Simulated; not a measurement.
System: ThAgSe₂, space group R-3m (No. 166) (cell built by us, not taken from a database).

The given structure:
```cif
data_structure
_symmetry_space_group_name_H-M 'P 1'
_symmetry_Int_Tables_number 1
_cell_length_a 7.1426
_cell_length_b 7.1426
_cell_length_c 7.1426
_cell_angle_alpha 33.097
_cell_angle_beta 33.097
_cell_angle_gamma 33.097
_cell_volume 96.71
loop_
_atom_site_label
_atom_site_type_symbol
_atom_site_fract_x
_atom_site_fract_y
_atom_site_fract_z
_atom_site_occupancy
Ag1 Ag 0.50000 0.50000 0.50000 1
Th1 Th 0.00000 0.00000 0.00000 1
Se1 Se 0.24491 0.24491 0.24491 1
Se2 Se 0.75509 0.75509 0.75509 1
```

Input of one of the runs behind the figure:
```
crystal:
  lattice:
    - [2.0344322811, 1.1745800251, 6.7452505818]
    - [-2.0344322811, 1.1745800251, 6.7452505818]
    - [0.0, -2.3491600503, 6.7452505818]
  atoms:
    - { symbol: Ag, position: [0.5, 0.5, 0.5] }
    - { symbol: Th, position: [0.0, 0.0, 0.0] }
    - { symbol: Se, position: [0.2449127138, 0.2449127138, 0.2449127138] }
    - { symbol: Se, position: [0.7550872862, 0.7550872862, 0.7550872862] }
basis:
  ecutwfc: 420
  ecutrho_ratio: 4
kpoints:
  mp_grid: { grid: [10, 10, 10] }
  band_path:
    path:
      - [[0.0, 0.0, 0.0], [0.5, 0.5, 0.5], [0.81311815, 0.18688185, 0.5]]
      - [[0.5, -0.18688185, 0.18688185], [0.5, 0.0, 0.0], [0.0, 0.0, 0.0], [0.34344093, -0.34344093, 0.0]]
      - [[0.65655907, 0.0, 0.34344093], [0.5, 0.0, 0.5], [0.0, 0.0, 0.0]]
    npoints: 14
hamiltonian:
  xc: pbesol
scf:
  occupations: { method: gaussian, width: 0.05 }
  n_extra_bands: 18
output:
  forces: true
  stress: true
  eigenvalues: true
  populations: true
  hubbard: { sites: [{ species: Th, l: f }] }
  dos: { projected: true, de: 0.02, nscf_kmesh: { grid: [15, 15, 15] } }
  bader: false
  write_density: true
  write_potential: true
  elf: true
  volumetric_format: npy
```

Launched with:
```bash
dft run input.yaml --threads 4 --pin off --max-ram 4096MiB --backend cpu --events-out ev --progress --plain --runs-dir out
```

Calculation: plane-wave density functional theory, PAW datasets, Gaussian smearing 0.05 eV: equation of state, the given cell scaled in volume with shape and atoms relaxed at each volume; third-order Birch-Murnaghan fit. Level: PBEsol, no spin polarisation.

- PAW set: soft_2
- wave cutoff: 420 eV
- k mesh: 10×10×10
- symmetry use: detected

V(given) is 24.18 Å³/atom.

Predict the energy above the given cell and pressure against V/V(given). The V/V(given) takes the values 0.96, 0.98, 1.00, 1.02, 1.04.

A third-order Birch–Murnaghan fit gives V0 = 24.15 Å³/atom, B0 = 72.8 GPa and B′ = 5.7. The energy above the given cell is 9.07 meV/atom at V/V(given) 0.96 and 8.50 meV/atom at 1.04; the lowest computed point is at V/V(given) 1.00 (0.00 meV/atom), and no other minimum shows among the points. The pressure falls from 3.238 GPa at V/V(given) 0.96 to −2.618 GPa at 1.04, and changes sign near 1.00. The solid is metallic at every point.

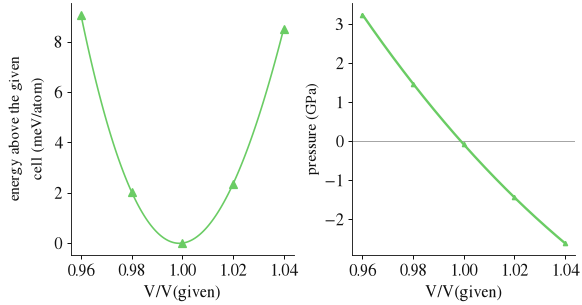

Wall times with 4 atoms in the input, where recorded: PBEsol fixed-volume relaxation (4 runs), 27 to 32 s each; PBEsol single point, 32 s. They ran on 4 threads of Arm Neoverse V1. The times give a sense of scale, and aren't a controlled comparison. The hosts were shared with other jobs. The program was a development build.
